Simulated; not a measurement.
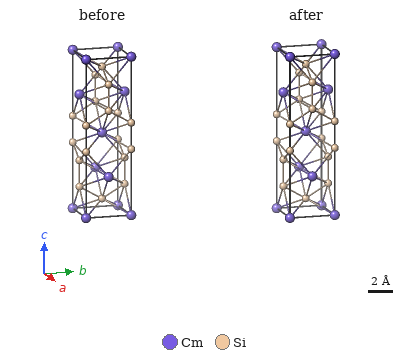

The structure of a crystal of CmSi$_{2}$ (built on the ThSi2 type) (coarse preliminary run) before (left) and after (right) a relaxation, at one scale.

The picture is a ball-and-stick view of the conventional cell (2 times the calculation's cell), seen slightly off an axis. Lengths and directions refer to the drawn axes.

Case: volume 18.466 Å^3/atom.

Level of theory: DFT PBEsol, scalar-relativistic, plane waves, PAW.

Input file:
```yaml
crystal:
  lattice:
    - [-2.0031669525, 2.0031669525, 6.9027516523]
    - [2.0031669525, -2.0031669525, 6.9027516523]
    - [2.0031669525, 2.0031669525, -6.9027516523]
  atoms:
    - { symbol: Cm, position: [0.0, 0.0, 0.0], spin: 7.11 }
    - { symbol: Cm, position: [0.75, 0.25, 0.5], spin: 7.11 }
    - { symbol: Si, position: [0.4166730005, 0.4166730005, 0.0] }
    - { symbol: Si, position: [0.1666730005, 0.6666730005, 0.5] }
    - { symbol: Si, position: [0.3333269995, 0.8333269995, 0.5] }
    - { symbol: Si, position: [0.5833269995, 0.5833269995, 0.0] }
basis:
  ecutwfc: 420
  ecutrho_ratio: 4
kpoints:
  mp_grid: { grid: [6, 6, 6] }
hamiltonian:
  xc: pbesol
scf:
  occupations: { method: gaussian, width: 0.05 }
output:
  forces: true
  stress: true
  eigenvalues: true
  populations: true
magnetization:
  spin_polarized: true
relax:
  f_tol: 0.01
  max_steps: 40
  cell: { stress_tol: 0.1, fix: [volume] }
```

Command:
```bash
dft run input.yaml --threads 4 --pin off --max-ram 8192MiB --backend cpu --events-out ev --progress --plain --runs-dir out
```

What changed between the two?

The largest moves relative to the cell, 0.008 Å, are those of Si3, Si4, Si5 and Si6. Si3 goes along +c. Cm stays in place. The drawn cell changes at constant volume: a = b 4.006 → 3.973 Å (−0.8 %), c 13.806 → 14.039 Å (+1.7 %). Some distances before and after: Cm1–Si4 3.051 → 3.075 Å, Si3–Si6 2.301 → 2.324 Å, Cm1–Si3 3.058 → 3.040 Å. The space group stays I4_1/amd (No. 141). The energy falls by 7.2 meV per cell of the calculation in 3 accepted moves (4 points after the start). The largest force component goes from 0.041 to 0.0092 eV/Å. Pressure: −0.16 GPa at the start and −0.62 GPa at the end. The SCF was repeated once at an unchanged geometry on a basis and grid sized afresh for the cell, which shifted the energy by 0.1 meV per cell of the calculation at most. The run may lie on a higher electronic state than the lowest, so the end point isn't shown to be the ground-state structure.

Run time: a run of the PBEsol fixed-volume relaxation behind this (6 atoms in its input) took 32 s of wall time on 4 threads of Arm Neoverse V1, with a peak memory of 0.59 GiB. The host was shared, and the program was a development build.
